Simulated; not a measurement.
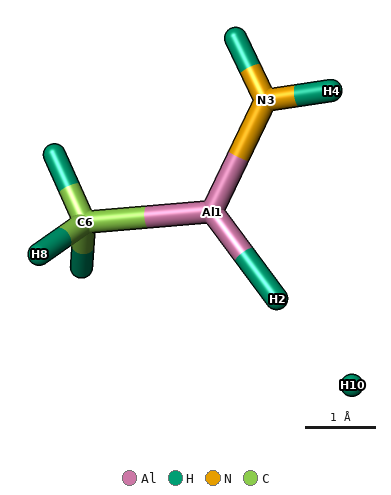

The starting structure (stick view, seen at a tilt; atoms are numbered from 1 in the order of the input). Sticks mark near contacts.

# Run report: CH₇AlN, molecular dynamics (part 1 of 3)

CH₇AlN, multiplicity 2, computed with UKS PBE/6-31G*.

It belongs to a series of runs on one base structure; here: dynamics from the highest image of the converged band. Figures and captions count atoms from 1; the log counts them from 0 in places.

The input:
```yaml
crystal:
  periodic: [false, false, false]
  atoms:
    - { symbol: Al, position_ang: [-0.03227, -0.039488, -0.056224] }
    - { symbol: H, position_ang: [0.051804, -0.191466, 1.563812] }
    - { symbol: "N", position_ang: [1.555793, 0.009893, -0.89008] }
    - { symbol: H, position_ang: [2.454482, -0.051385, -0.412213] }
    - { symbol: H, position_ang: [1.699491, 0.101558, -1.895416] }
    - { symbol: C, position_ang: [-1.710039, 0.0978, -1.081645] }
    - { symbol: H, position_ang: [-2.366708, -0.770385, -0.893365] }
    - { symbol: H, position_ang: [-2.281104, 0.995668, -0.783454] }
    - { symbol: H, position_ang: [-1.53825, 0.1584, -2.170236] }
    - { symbol: H, position_ang: [0.286201, -0.310595, 3.293121] }
magnetization:
  spin_polarized: true
  initial_magnetization: 1
basis:
  gaussian: { orbitals: "6-31G*" }
hamiltonian:
  xc: pbe
md:
  timestep: 0.5
  n_steps: 200
  ensemble: nve
  temperature: 100.0
  initial_velocities: maxwell_boltzmann
  seed: 3717
```

Hardware: 1 thread of INTEL XEON PLATINUM @ 2.30GHz (Emerald Rapids), 24 GiB of memory available, shared host.

Launch command:
```bash
dft run input.yaml --threads 1 --pin off --max-ram 2048MiB --backend cpu --events-out ev --progress --plain --runs-dir out
```

Output:
```
Engine: dft, x86_64-unknown-linux-gnu
Functional definition: PBE
  parameter kappa = 0.804
  parameter beta = 0.06672455060314922
  exchange = pbe_x(kappa = kappa, mu = beta*pi^2/3)
  correlation = pbe_c(beta = beta)
871 factors; their error is unknown
mean field evaluation 1: about -9213.7373 eV, gradient 5.8e1 eV
mean field evaluation 2: about -9154.7169 eV, gradient 1.0e2 eV
mean field evaluation 4: about -9227.8522 eV, gradient 8.8e0 eV
mean field evaluation 8: about -9228.2903 eV, gradient 1.9e-1 eV
mean field evaluation 16: about -9228.2582 eV, gradient 8.0e-5 eV
mean field -9228.25818598 eV, -339.1322331968 hartree, gradient 2.6e-5 eV, S^2 0.751547; 0 other end points of the search recorded, 0 dependent functions left out
the calculation of the forces begins
reference -9228.25822641 eV, -339.1322346826 hartree; 17, 16 occupied and 46, 47 virtual orbitals, 871 factors
md step     0: t =     0.00 fs  T =   100.0 K  F+E_penalty+E_count = -9228.25818598 eV  E_kin = 0.103408 eV  conserved = -9228.15477798 eV  (28 SCF iters)
these checks for a lower state are left out or cut short: starts, cluster_reference, orbital_swaps, neighbouring_geometries, increment
871 factors; their error is unknown
mean field -9228.25510187 eV, -339.1321198576 hartree, gradient 1.4e-5 eV, S^2 0.751599; 0 other end points of the search recorded, 0 dependent functions left out
the calculation of the forces begins
reference -9228.25514232 eV, -339.1321213444 hartree; 17, 16 occupied and 46, 47 virtual orbitals, 871 factors
md step     1: t =     0.50 fs  T =    97.1 K  F+E_penalty+E_count = -9228.25510187 eV  E_kin = 0.100394 eV  conserved = -9228.15470784 eV  (31 SCF iters)
[... from here on the SCF iterations and repeated set-up lines of each step are left out, up to the last step ...]
md step     2: t =     1.00 fs  T =    89.4 K  F+E_penalty+E_count = -9228.24700121 eV  E_kin = 0.092456 eV  conserved = -9228.15454486 eV  (31 SCF iters)
md step     3: t =     1.50 fs  T =    79.3 K  F+E_penalty+E_count = -9228.23639027 eV  E_kin = 0.082041 eV  conserved = -9228.15434915 eV  (32 SCF iters)
md step     4: t =     2.00 fs  T =    69.7 K  F+E_penalty+E_count = -9228.22629790 eV  E_kin = 0.072107 eV  conserved = -9228.15419124 eV  (32 SCF iters)
md step     5: t =     2.50 fs  T =    62.9 K  F+E_penalty+E_count = -9228.21918126 eV  E_kin = 0.065058 eV  conserved = -9228.15412334 eV  (25 SCF iters)
md step     6: t =     3.00 fs  T =    59.9 K  F+E_penalty+E_count = -9228.21611389 eV  E_kin = 0.061955 eV  conserved = -9228.15415897 eV  (24 SCF iters)
md step     7: t =     3.50 fs  T =    60.2 K  F+E_penalty+E_count = -9228.21656636 eV  E_kin = 0.062295 eV  conserved = -9228.15427162 eV  (24 SCF iters)
md step     8: t =     4.00 fs  T =    62.3 K  F+E_penalty+E_count = -9228.21880597 eV  E_kin = 0.064395 eV  conserved = -9228.15441069 eV  (30 SCF iters)
md step     9: t =     4.50 fs  T =    64.0 K  F+E_penalty+E_count = -9228.22067819 eV  E_kin = 0.066154 eV  conserved = -9228.15452395 eV  (30 SCF iters)
md step    10: t =     5.00 fs  T =    63.7 K  F+E_penalty+E_count = -9228.22042630 eV  E_kin = 0.065851 eV  conserved = -9228.15457485 eV  (30 SCF iters)
md step    11: t =     5.50 fs  T =    60.7 K  F+E_penalty+E_count = -9228.21727302 eV  E_kin = 0.062722 eV  conserved = -9228.15455061 eV  (30 SCF iters)
md step    12: t =     6.00 fs  T =    55.3 K  F+E_penalty+E_count = -9228.21162811 eV  E_kin = 0.057166 eV  conserved = -9228.15446201 eV  (30 SCF iters)
md step    13: t =     6.50 fs  T =    48.9 K  F+E_penalty+E_count = -9228.20491408 eV  E_kin = 0.050575 eV  conserved = -9228.15433918 eV  (31 SCF iters)
md step    14: t =     7.00 fs  T =    43.4 K  F+E_penalty+E_count = -9228.19908340 eV  E_kin = 0.044860 eV  conserved = -9228.15422345 eV  (25 SCF iters)
md step    15: t =     7.50 fs  T =    40.4 K  F+E_penalty+E_count = -9228.19596195 eV  E_kin = 0.041806 eV  conserved = -9228.15415587 eV  (25 SCF iters)
md step    16: t =     8.00 fs  T =    41.0 K  F+E_penalty+E_count = -9228.19660627 eV  E_kin = 0.042443 eV  conserved = -9228.15416317 eV  (26 SCF iters)
md step    17: t =     8.50 fs  T =    45.1 K  F+E_penalty+E_count = -9228.20089126 eV  E_kin = 0.046645 eV  conserved = -9228.15424663 eV  (26 SCF iters)
md step    18: t =     9.00 fs  T =    51.4 K  F+E_penalty+E_count = -9228.20750320 eV  E_kin = 0.053125 eV  conserved = -9228.15437835 eV  (26 SCF iters)
md step    19: t =     9.50 fs  T =    57.9 K  F+E_penalty+E_count = -9228.21438087 eV  E_kin = 0.059870 eV  conserved = -9228.15451109 eV  (30 SCF iters)
md step    20: t =    10.00 fs  T =    62.7 K  F+E_penalty+E_count = -9228.21944817 eV  E_kin = 0.064850 eV  conserved = -9228.15459860 eV  (32 SCF iters)
md step    21: t =    10.50 fs  T =    64.5 K  F+E_penalty+E_count = -9228.22132718 eV  E_kin = 0.066711 eV  conserved = -9228.15461651 eV  (32 SCF iters)
md step    22: t =    11.00 fs  T =    63.0 K  F+E_penalty+E_count = -9228.21971691 eV  E_kin = 0.065146 eV  conserved = -9228.15457078 eV  (32 SCF iters)
md step    23: t =    11.50 fs  T =    58.8 K  F+E_penalty+E_count = -9228.21530469 eV  E_kin = 0.060814 eV  conserved = -9228.15449073 eV  (32 SCF iters)
md step    24: t =    12.00 fs  T =    53.1 K  F+E_penalty+E_count = -9228.20932457 eV  E_kin = 0.054914 eV  conserved = -9228.15441021 eV  (26 SCF iters)
md step    25: t =    12.50 fs  T =    47.1 K  F+E_penalty+E_count = -9228.20304016 eV  E_kin = 0.048689 eV  conserved = -9228.15435104 eV  (25 SCF iters)
md step    26: t =    13.00 fs  T =    41.7 K  F+E_penalty+E_count = -9228.19739792 eV  E_kin = 0.043079 eV  conserved = -9228.15431858 eV  (25 SCF iters)
md step    27: t =    13.50 fs  T =    37.3 K  F+E_penalty+E_count = -9228.19292904 eV  E_kin = 0.038622 eV  conserved = -9228.15430738 eV  (26 SCF iters)
md step    28: t =    14.00 fs  T =    34.3 K  F+E_penalty+E_count = -9228.18982459 eV  E_kin = 0.035515 eV  conserved = -9228.15430923 eV  (26 SCF iters)
md step    29: t =    14.50 fs  T =    32.6 K  F+E_penalty+E_count = -9228.18805893 eV  E_kin = 0.033740 eV  conserved = -9228.15431899 eV  (25 SCF iters)
md step    30: t =    15.00 fs  T =    32.0 K  F+E_penalty+E_count = -9228.18747250 eV  E_kin = 0.033137 eV  conserved = -9228.15433577 eV  (26 SCF iters)
md step    31: t =    15.50 fs  T =    32.3 K  F+E_penalty+E_count = -9228.18779148 eV  E_kin = 0.033431 eV  conserved = -9228.15436081 eV  (26 SCF iters)
md step    32: t =    16.00 fs  T =    33.1 K  F+E_penalty+E_count = -9228.18861542 eV  E_kin = 0.034222 eV  conserved = -9228.15439343 eV  (24 SCF iters)
md step    33: t =    16.50 fs  T =    33.9 K  F+E_penalty+E_count = -9228.18943487 eV  E_kin = 0.035008 eV  conserved = -9228.15442716 eV  (24 SCF iters)
md step    34: t =    17.00 fs  T =    34.1 K  F+E_penalty+E_count = -9228.18973555 eV  E_kin = 0.035286 eV  conserved = -9228.15444975 eV  (25 SCF iters)
md step    35: t =    17.50 fs  T =    33.6 K  F+E_penalty+E_count = -9228.18919080 eV  E_kin = 0.034744 eV  conserved = -9228.15444716 eV  (25 SCF iters)
md step    36: t =    18.00 fs  T =    32.4 K  F+E_penalty+E_count = -9228.18786987 eV  E_kin = 0.033457 eV  conserved = -9228.15441268 eV  (25 SCF iters)
md step    37: t =    18.50 fs  T =    30.9 K  F+E_penalty+E_count = -9228.18633484 eV  E_kin = 0.031982 eV  conserved = -9228.15435321 eV  (25 SCF iters)
md step    38: t =    19.00 fs  T =    30.2 K  F+E_penalty+E_count = -9228.18552770 eV  E_kin = 0.031238 eV  conserved = -9228.15428960 eV  (26 SCF iters)
md step    39: t =    19.50 fs  T =    31.1 K  F+E_penalty+E_count = -9228.18644338 eV  E_kin = 0.032194 eV  conserved = -9228.15424988 eV  (24 SCF iters)
md step    40: t =    20.00 fs  T =    34.3 K  F+E_penalty+E_count = -9228.18969412 eV  E_kin = 0.035436 eV  conserved = -9228.15425780 eV  (24 SCF iters)
md step    41: t =    20.50 fs  T =    39.5 K  F+E_penalty+E_count = -9228.19514083 eV  E_kin = 0.040819 eV  conserved = -9228.15432184 eV  (25 SCF iters)
md step    42: t =    21.00 fs  T =    45.8 K  F+E_penalty+E_count = -9228.20176531 eV  E_kin = 0.047337 eV  conserved = -9228.15442810 eV  (30 SCF iters)
md step    43: t =    21.50 fs  T =    51.6 K  F+E_penalty+E_count = -9228.20788986 eV  E_kin = 0.053348 eV  conserved = -9228.15454193 eV  (25 SCF iters)
md step    44: t =    22.00 fs  T =    55.2 K  F+E_penalty+E_count = -9228.21171834 eV  E_kin = 0.057098 eV  conserved = -9228.15461985 eV  (26 SCF iters)
md step    45: t =    22.50 fs  T =    55.5 K  F+E_penalty+E_count = -9228.21201489 eV  E_kin = 0.057388 eV  conserved = -9228.15462731 eV  (32 SCF iters)
md step    46: t =    23.00 fs  T =    52.3 K  F+E_penalty+E_count = -9228.20863919 eV  E_kin = 0.054084 eV  conserved = -9228.15455562 eV  (32 SCF iters)
md step    47: t =    23.50 fs  T =    46.7 K  F+E_penalty+E_count = -9228.20268822 eV  E_kin = 0.048262 eV  conserved = -9228.15442605 eV  (24 SCF iters)
md step    48: t =    24.00 fs  T =    40.5 K  F+E_penalty+E_count = -9228.19616980 eV  E_kin = 0.041888 eV  conserved = -9228.15428183 eV  (25 SCF iters)
md step    49: t =    24.50 fs  T =    35.9 K  F+E_penalty+E_count = -9228.19133199 eV  E_kin = 0.037161 eV  conserved = -9228.15417116 eV  (25 SCF iters)
md step    50: t =    25.00 fs  T =    34.6 K  F+E_penalty+E_count = -9228.18990729 eV  E_kin = 0.035777 eV  conserved = -9228.15413020 eV  (25 SCF iters)
md step    51: t =    25.50 fs  T =    37.1 K  F+E_penalty+E_count = -9228.19253965 eV  E_kin = 0.038368 eV  conserved = -9228.15417177 eV  (26 SCF iters)
md step    52: t =    26.00 fs  T =    42.8 K  F+E_penalty+E_count = -9228.19857604 eV  E_kin = 0.044293 eV  conserved = -9228.15428254 eV  (26 SCF iters)
md step    53: t =    26.50 fs  T =    50.1 K  F+E_penalty+E_count = -9228.20627371 eV  E_kin = 0.051846 eV  conserved = -9228.15442763 eV  (25 SCF iters)
md step    54: t =    27.00 fs  T =    56.9 K  F+E_penalty+E_count = -9228.21335231 eV  E_kin = 0.058792 eV  conserved = -9228.15456061 eV  (32 SCF iters)
md step    55: t =    27.50 fs  T =    61.0 K  F+E_penalty+E_count = -9228.21773131 eV  E_kin = 0.063095 eV  conserved = -9228.15463641 eV  (32 SCF iters)
md step    56: t =    28.00 fs  T =    61.5 K  F+E_penalty+E_count = -9228.21824324 eV  E_kin = 0.063618 eV  conserved = -9228.15462502 eV  (31 SCF iters)
md step    57: t =    28.50 fs  T =    58.6 K  F+E_penalty+E_count = -9228.21509811 eV  E_kin = 0.060574 eV  conserved = -9228.15452415 eV  (31 SCF iters)
md step    58: t =    29.00 fs  T =    53.7 K  F+E_penalty+E_count = -9228.20990245 eV  E_kin = 0.055536 eV  conserved = -9228.15436623 eV  (31 SCF iters)
md step    59: t =    29.50 fs  T =    49.3 K  F+E_penalty+E_count = -9228.20514031 eV  E_kin = 0.050929 eV  conserved = -9228.15421130 eV  (26 SCF iters)
md step    60: t =    30.00 fs  T =    47.5 K  F+E_penalty+E_count = -9228.20322868 eV  E_kin = 0.049103 eV  conserved = -9228.15412601 eV  (25 SCF iters)
md step    61: t =    30.50 fs  T =    49.6 K  F+E_penalty+E_count = -9228.20549115 eV  E_kin = 0.051339 eV  conserved = -9228.15415222 eV  (25 SCF iters)
md step    62: t =    31.00 fs  T =    55.4 K  F+E_penalty+E_count = -9228.21152205 eV  E_kin = 0.057238 eV  conserved = -9228.15428404 eV  (26 SCF iters)
md step    63: t =    31.50 fs  T =    62.7 K  F+E_penalty+E_count = -9228.21928492 eV  E_kin = 0.064817 eV  conserved = -9228.15446790 eV  (27 SCF iters)
md step    64: t =    32.00 fs  T =    69.0 K  F+E_penalty+E_count = -9228.22593828 eV  E_kin = 0.071311 eV  conserved = -9228.15462747 eV  (30 SCF iters)
md step    65: t =    32.50 fs  T =    71.9 K  F+E_penalty+E_count = -9228.22901342 eV  E_kin = 0.074315 eV  conserved = -9228.15469812 eV  (31 SCF iters)
md step    66: t =    33.00 fs  T =    70.4 K  F+E_penalty+E_count = -9228.22741445 eV  E_kin = 0.072761 eV  conserved = -9228.15465384 eV  (32 SCF iters)
md step    67: t =    33.50 fs  T =    65.1 K  F+E_penalty+E_count = -9228.22182759 eV  E_kin = 0.067313 eV  conserved = -9228.15451467 eV  (31 SCF iters)
md step    68: t =    34.00 fs  T =    58.1 K  F+E_penalty+E_count = -9228.21441480 eV  E_kin = 0.060079 eV  conserved = -9228.15433600 eV  (25 SCF iters)
md step    69: t =    34.50 fs  T =    52.0 K  F+E_penalty+E_count = -9228.20795964 eV  E_kin = 0.053775 eV  conserved = -9228.15418437 eV  (26 SCF iters)
md step    70: t =    35.00 fs  T =    49.0 K  F+E_penalty+E_count = -9228.20483066 eV  E_kin = 0.050719 eV  conserved = -9228.15411202 eV  (25 SCF iters)
md step    71: t =    35.50 fs  T =    50.3 K  F+E_penalty+E_count = -9228.20616247 eV  E_kin = 0.052024 eV  conserved = -9228.15413869 eV  (24 SCF iters)
md step    72: t =    36.00 fs  T =    55.4 K  F+E_penalty+E_count = -9228.21154069 eV  E_kin = 0.057293 eV  conserved = -9228.15424775 eV  (25 SCF iters)
md step    73: t =    36.50 fs  T =    62.7 K  F+E_penalty+E_count = -9228.21925833 eV  E_kin = 0.064863 eV  conserved = -9228.15439513 eV  (25 SCF iters)
md step    74: t =    37.00 fs  T =    70.1 K  F+E_penalty+E_count = -9228.22699722 eV  E_kin = 0.072469 eV  conserved = -9228.15452848 eV  (31 SCF iters)
md step    75: t =    37.50 fs  T =    75.5 K  F+E_penalty+E_count = -9228.23265010 eV  E_kin = 0.078045 eV  conserved = -9228.15460535 eV  (31 SCF iters)
md step    76: t =    38.00 fs  T =    77.7 K  F+E_penalty+E_count = -9228.23499018 eV  E_kin = 0.080383 eV  conserved = -9228.15460675 eV  (31 SCF iters)
md step    77: t =    38.50 fs  T =    76.8 K  F+E_penalty+E_count = -9228.23397371 eV  E_kin = 0.079432 eV  conserved = -9228.15454194 eV  (30 SCF iters)
md step    78: t =    39.00 fs  T =    73.6 K  F+E_penalty+E_count = -9228.23060196 eV  E_kin = 0.076160 eV  conserved = -9228.15444219 eV  (31 SCF iters)
md step    79: t =    39.50 fs  T =    69.7 K  F+E_penalty+E_count = -9228.22643540 eV  E_kin = 0.072089 eV  conserved = -9228.15434667 eV  (30 SCF iters)
md step    80: t =    40.00 fs  T =    66.4 K  F+E_penalty+E_count = -9228.22298183 eV  E_kin = 0.068696 eV  conserved = -9228.15428624 eV  (31 SCF iters)
md step    81: t =    40.50 fs  T =    64.7 K  F+E_penalty+E_count = -9228.22120939 eV  E_kin = 0.066936 eV  conserved = -9228.15427378 eV  (26 SCF iters)
md step    82: t =    41.00 fs  T =    64.8 K  F+E_penalty+E_count = -9228.22133765 eV  E_kin = 0.067034 eV  conserved = -9228.15430401 eV  (26 SCF iters)
md step    83: t =    41.50 fs  T =    66.3 K  F+E_penalty+E_count = -9228.22291212 eV  E_kin = 0.068552 eV  conserved = -9228.15436018 eV  (32 SCF iters)
md step    84: t =    42.00 fs  T =    68.3 K  F+E_penalty+E_count = -9228.22506722 eV  E_kin = 0.070646 eV  conserved = -9228.15442103 eV  (31 SCF iters)
md step    85: t =    42.50 fs  T =    70.0 K  F+E_penalty+E_count = -9228.22686572 eV  E_kin = 0.072400 eV  conserved = -9228.15446609 eV  (30 SCF iters)
md step    86: t =    43.00 fs  T =    70.7 K  F+E_penalty+E_count = -9228.22762051 eV  E_kin = 0.073139 eV  conserved = -9228.15448115 eV  (32 SCF iters)
md step    87: t =    43.50 fs  T =    70.3 K  F+E_penalty+E_count = -9228.22711201 eV  E_kin = 0.072649 eV  conserved = -9228.15446277 eV  (32 SCF iters)
md step    88: t =    44.00 fs  T =    68.9 K  F+E_penalty+E_count = -9228.22563367 eV  E_kin = 0.071214 eV  conserved = -9228.15442009 eV  (32 SCF iters)
md step    89: t =    44.50 fs  T =    67.2 K  F+E_penalty+E_count = -9228.22384526 eV  E_kin = 0.069474 eV  conserved = -9228.15437121 eV  (32 SCF iters)
```

Time and hardware: the PBE/6-31G* dynamics run behind this (10 atoms in its input) took 4.8 min of wall time on one thread of Intel Xeon Platinum 8581C (Emerald Rapids). The machine was shared with other jobs. The program was a development build.
